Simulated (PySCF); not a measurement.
**C2H11BO2Si2: density, localisation and related maps**

```xyz
18

O     2.8785   -0.3334   -1.3688
B     2.8339   -0.1313   -0.0357
O     3.9936   -0.3741    0.6443
Si    1.1518    0.5159    0.7679
C    -0.4207   -0.1597   -0.0740
C    -1.7125    0.4146    0.5056
Si   -3.2658   -0.2953   -0.3266
H     3.7279   -0.6282   -1.7062
H     3.9924   -0.2425    1.5899
H     1.0339    1.9900    0.7710
H     1.0410    0.1761    2.2096
H    -0.4429   -1.2490    0.0102
H    -0.3758    0.0590   -1.1429
H    -1.6951    1.5010    0.4034
H    -1.7411    0.2157    1.5785
H    -3.3136   -1.7459   -0.1198
H    -3.2296   -0.0211   -1.7658
H    -4.4645    0.3146    0.2534
```

Geometry: GFN2-xTB.

Computed with PBE0/pcSseg-1, SCF density, gas phase, non-relativistic in PySCF 2.14.0.

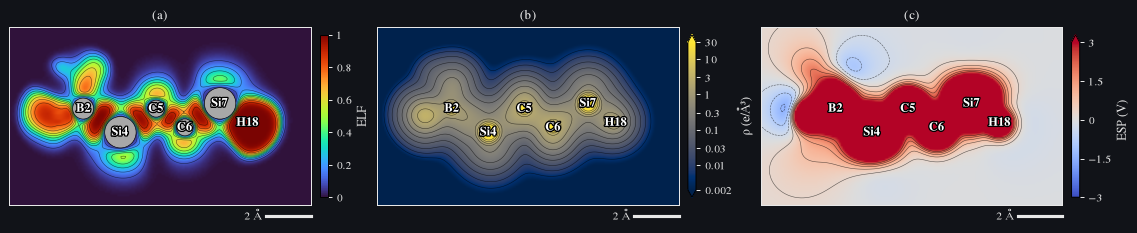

Figure 1. (a) ELF; (b) electron density; (c) electrostatic potential on the plane of atoms C6, Si7 and H18. Grey discs cover the atomic cores in the ELF map.

Q: Describe what can be read from this map.

A: Atoms in the plane: B, Si, C and H. C–C (1.53 Å): the density is about 1.6 e/Å³ at the midpoint; the ELF peaks at about 0.95 between the atoms (a shared electron pair). C–Si (1.90 Å): ρ is about 0.92 e/Å³ halfway; the ELF peaks at about 0.95 between the atoms; a shared electron pair. Si–B (1.97 Å): ρ is about 0.85 e/Å³ halfway; the ELF peaks at about 1 between the atoms: localised, covalent bonding. Si–H (1.46 Å): ρ at the midpoint is about 0.8 e/Å³; the ELF climbs to about 1 towards the hydrogen, as it does in any bond to H. The ELF also peaks beside O3, away from the bonds: lone-pair regions. In this plane, outside the dense part of the molecule, the potential is most negative (−1.4 V) near O3, which lies off the plane.

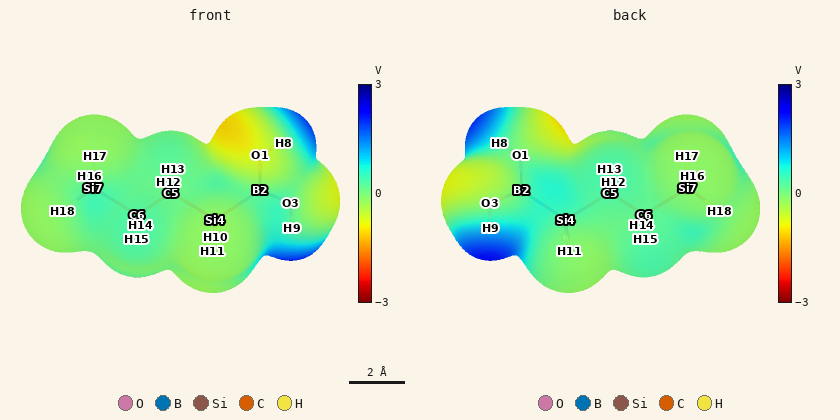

Figure 2. The molecular electrostatic potential painted on the density surface at 0.001 e/bohr³, seen from the front and from behind; red is negative and blue positive.

Q: Which sites attract a positive test charge, and which a negative one?

A: A positive charge is drawn to the negative regions and a negative charge to the positive ones. The most negative region (about −1.1 V) lies over O1, the most positive (about +2.2 V) over H9. O1 is a likely acceptor of a hydrogen bond.

Timing: the PBE0/pcSseg-1 NMR shielding run behind this (18 atoms in its input) needed 29 s (wall time) on one thread of Intel Xeon 6975P-C, with a peak memory of 0.84 GiB. The host was shared with other jobs, which can slow a run.
